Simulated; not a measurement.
# Electron bands of 2H-WSSe 3 layers, 2H (AA')

2H-WSSe 3 layers, 2H (AA'); a = 3.217 Å in the plane. The bands below were computed with PBE (a plane-wave cutoff of 420 eV and 18 × 18 × 1 k-points). Zero is the top of the valence band.

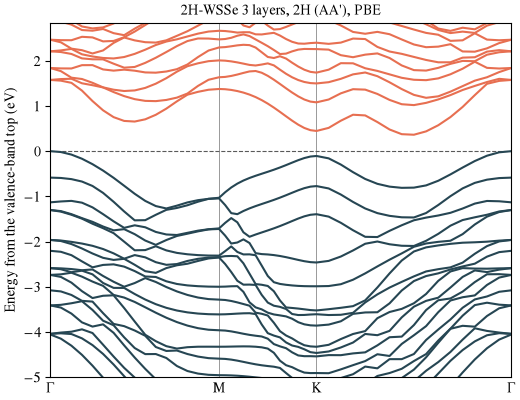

## Read from the plot

1. Where on the path does the valence band peak?
2. Where does the lowest empty state lie?
3. Is the gap on this path direct, and how large is it?

## Answers

1. At Γ.
2. Between Γ and K (about 50 % of the way from Γ).
3. Indirect, 0.36 eV; the smallest vertical gap is 0.55 eV.

Spin–orbit coupling is left out.

The run (SCF, bands and DOS, PBE-D3(BJ), WSeS, 9 atoms, k-mesh 18×18×1, cutoff 420 eV) took 75 s on 4 threads of Intel Xeon at 2.50GHz (Skylake/Cascade Lake), shared host.
